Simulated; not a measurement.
# Calculations on C₂H₁₁NSi

## 1. Relaxation

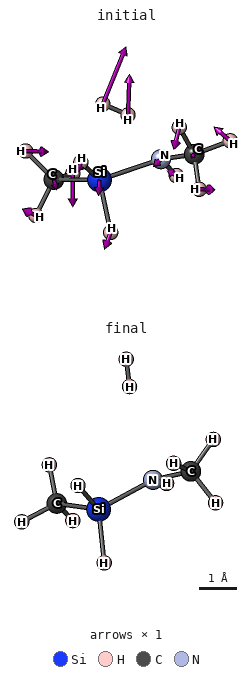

The structure of C2H11NSi (started from a transition state, displaced along its imaginary mode) before (top) and after (bottom) a relaxation, at one scale. The purple arrows give the displacements, at their true length.

A ball-and-stick model, seen at a tilt.

Method: RKS PBE0-D4/def2-TZVP. Set-up: force threshold 0.005 eV/Å; at most 200 steps.

**What changed between the two?**

The largest move after the best rigid fit is that of an H atom, 1.70 Å. Largest moves by element: H 1.70 Å, Si 0.45 Å, N 0.31 Å, C 0.31 Å. Some distances before and after: H–Si 2.093 → 4.176 Å, H–Si 2.004 → 3.477 Å, H–N 1.506 → 2.620 Å, N–Si 1.808 → 1.722 Å. Bond angles that change, for instance: H–Si–N 98.5° → 114.2°, H–Si–N 114.5° → 106.7°, Si–N–C 115.4° → 123.0°. Among other motions, groups turn about C–Si by about 40°. Over 21 accepted moves (22 points after the start) the energy falls by 32.1 kcal/mol. The largest force component goes from 2.1 to 0.0048 eV/Å. The line search rejected the trial step at point 10 of the run, counted from 0. The forces were under the threshold at step 20 (counted from 0), but the run went on from there.

## 2. Relaxation

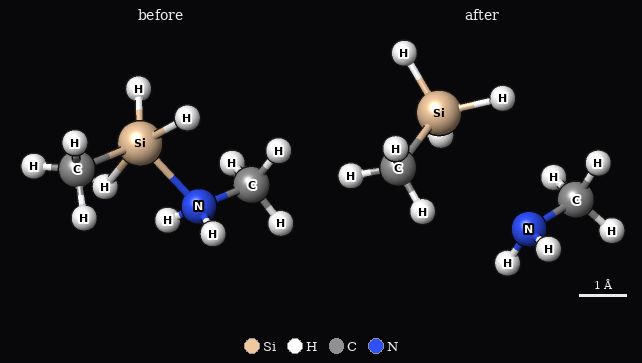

The structure of C$_{2}$H$_{11}$NSi (started from a transition state, displaced along its imaginary mode) before (left) and after (right) a relaxation, at one scale.

Style: ball-and-stick. Shown from a free direction.

All numbers below come from RKS PBE0-D4/def2-TZVP. (force threshold 0.005 eV/Å; at most 200 steps)

Q: Describe what moved and what it gained.

A: Over 19 accepted moves (20 points after the start) the energy falls by 195.8 kJ/mol. Largest force component: 8.4 eV/Å at the start, 0.0038 eV/Å at the end. The line search rejected the trial step at point 11 of the run, counted from 0. The atom that moves furthest after the best rigid fit is an H atom (1.63 Å). By element the largest moves are H 1.63 Å, Si 0.82 Å, N 0.53 Å, C 0.33 Å. Some distances before and after: H–Si 2.033 → 3.684 Å, N–Si 1.938 → 3.206 Å, C–Si 2.891 → 3.704 Å, H–Si 1.772 → 1.487 Å. Bonds break, among them: N–Si (1.94 → 3.21 Å). Among the angles between lasting bonds that change: H–Si–H 163.1° → 109.7°, H–Si–C 88.2° → 112.4°, H–Si–H 88.1° → 106.6°.

## 3. Reaction

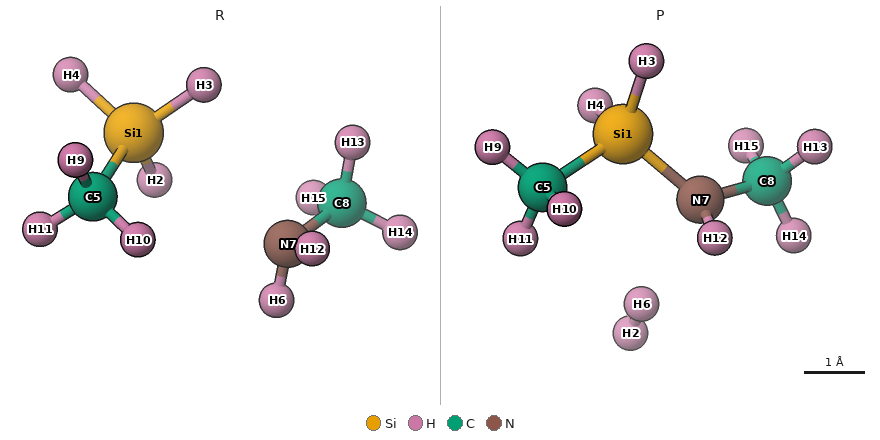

Reactant (R) and product (P) of one elementary step of C$_{2}$H$_{11}$NSi. The picture is a ball-and-stick view, seen from a free direction.

Stationary points at PBE0-D4/def2-TZVP, single-point energies with CCSD(T)/CBS, r2SCAN-D4, PBE-D4 (def2-TZVPP where no basis is named). The energies are electronic, without zero-point or thermal terms, and both ends are the minima reached downhill from the saddle, with any fragments still in contact. CCSD(T)/CBS stands for a frozen-core estimate: MP2 correlation extrapolated from def2-TZVPP and def2-QZVPP, CCSD(T) minus MP2 from the smaller set.

Predict the saddle point between them and the barrier.

Counted by bonded pieces, R holds CH₅N + CH₆Si and P holds C₂H₉NSi + H₂. From R over the saddle to P, bonds form: Si1–N7 (3.21 → 1.87 → 1.72 Å), H2–H6 (3.16 → 1.17 → 0.75 Å). Bonds break: Si1–H2 (1.49 → 1.93 → 4.18 Å), H6–N7 (1.01 → 1.19 → 2.62 Å). The saddle has one imaginary mode, 1282i cm⁻¹. With CCSD(T)/CBS the barrier is 42.5 kcal/mol from R and 47.5 kcal/mol from P, and P lies 5.0 kcal/mol below R.

```tsv
level	barrier from R (kcal/mol)	barrier from P (kcal/mol)	P less R (kcal/mol)
CCSD(T)/CBS	42.5	47.5	−5.0
r2SCAN-D4	37.5	42.6	−5.0
PBE-D4	35.0	39.1	−4.1
```

Against CCSD(T)/CBS, r2SCAN-D4 comes closest on the barrier from R (−5.0 kcal/mol) and PBE-D4 misses most (−7.5 kcal/mol).

The saddle point in the same view, with dashed sticks for the bonds that form or break:

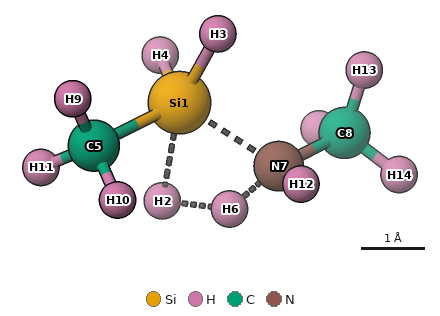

Limits of the set-up: the start holds two separate molecules, 2.7 Å apart at their closest, whose relative position is a soft coordinate.

Wall-clock times with 15 atoms in the input, where recorded: PBE-D4/def2-TZVPP (3 runs), 3.2 to 3.7 s each; r2SCAN-D4/def2-TZVPP (3 runs), 5 to 6.5 s each; PBE0-D4/def2-TZVP (2 runs), 84 to 91 s each; PBE0-D4/def2-TZVP vibrational analysis (3 runs), 4.1 to 4.6 min each. They ran on 8 threads of Intel Xeon at 2.5 GHz. Launch command: `dft run in.yaml --threads 8 --pin off --events-out ev --progress --plain --max-ram 19148MiB`. Each time covers all that its run computed. The hosts were shared with other jobs. The program was a development build.
